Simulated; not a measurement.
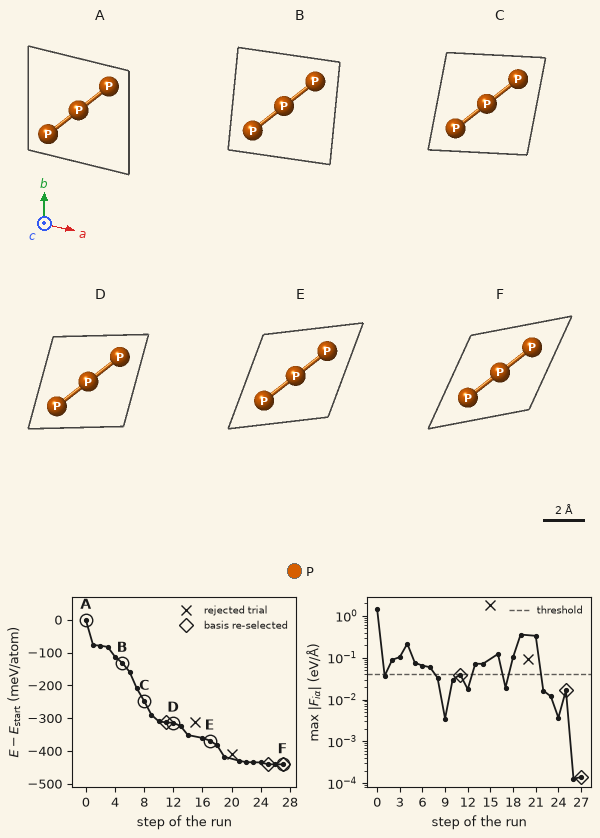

Frames of a relaxation of a free-standing layer of P (a generated structure, set up in Cmmm) (coarse preliminary run), marked on the history of the run. Style: ball-and-stick. Shown: the cell of the calculation, outlined in the plane, without the vacuum, along the c axis.

Method: DFT PBE, scalar-relativistic, plane waves, PAW. Settings: plane-wave cutoff 420 eV; k-point mesh 4 × 4 × 1; occupations gaussian; smearing width 0.1 eV; no spin polarisation; cell and atoms relaxed; force threshold 0.04 eV/Å; at most 70 steps.

> Describe the path.

The largest moves, 0.70 Å, are those of P atoms. In the plane the drawn cell goes a 5.159 → 5.106 Å (−1.0 %), b 5.159 → 5.106 Å (−1.0 %). Some distances before and after: P–P 2.528 → 5.014 Å, P–P 4.112 → 2.391 Å, P–P 1.918 → 2.030 Å. The energy falls by 440 meV per atom in 22 accepted moves (27 points after the start). The largest force component goes from 1.5 to 0.00014 eV/Å. The line search rejected the trial steps at points 15, 20 of the run, counted from 0. At 3 points the geometry stayed and the basis and grid were re-selected for the new cell (energy shift of 5.7 meV per atom at most each time). The program noted that it reset the height of the cell. Cost: 71 s on 1 thread of Intel(R) Xeon(R) 6975P-C (Granite Rapids), on a shared host, peak memory 0.6 GiB. Energy changes below include the shifts from bases selected anew. From step 0 to 5: P atoms move most (0.15 Å), energy −131 meV per atom. From step 5 to 8: P atoms move most (0.10 Å), energy −116 meV per atom. From step 8 to 12: P atoms move most (0.04 Å), energy −66.5 meV per atom. From step 12 to 17: P atoms move most (0.24 Å), energy −54.4 meV per atom. From step 17 to 27: P atoms move most (0.09 Å), energy −72.4 meV per atom.

```tsv
step	E − E(0), meV/atom	largest force component, eV/Å	note
0	0.00	1.4844	
1	-76.77	0.0369	
2	-78.70	0.0891	
3	-82.44	0.1036	
4	-112.06	0.2161	
5	-131.10	0.0757	
6	-158.15	0.0649	
7	-209.07	0.0593	
8	-247.14	0.0332	
9	-289.45	0.0035	
10	-309.26	0.0300	
11	-312.85	0.0397	same geometry, new basis
12	-313.62	0.0177	
13	-323.69	0.0720	
14	-351.09	0.0713	
15	-311.66	1.7769	rejected
16	-359.96	0.1227	
17	-368.07	0.0194	
18	-382.10	0.1029	
19	-417.35	0.3575	
20	-408.51	0.0930	rejected
21	-429.26	0.3338	
22	-433.88	0.0164	
23	-434.23	0.0119	
24	-434.59	0.0037	
25	-440.26	0.0166	same geometry, new basis
26	-440.48	0.0001	
27	-440.49	0.0001	same geometry, new basis
```

Limits of the set-up: an odd number of electrons was run without spin polarisation, which fails if the electron would localise.
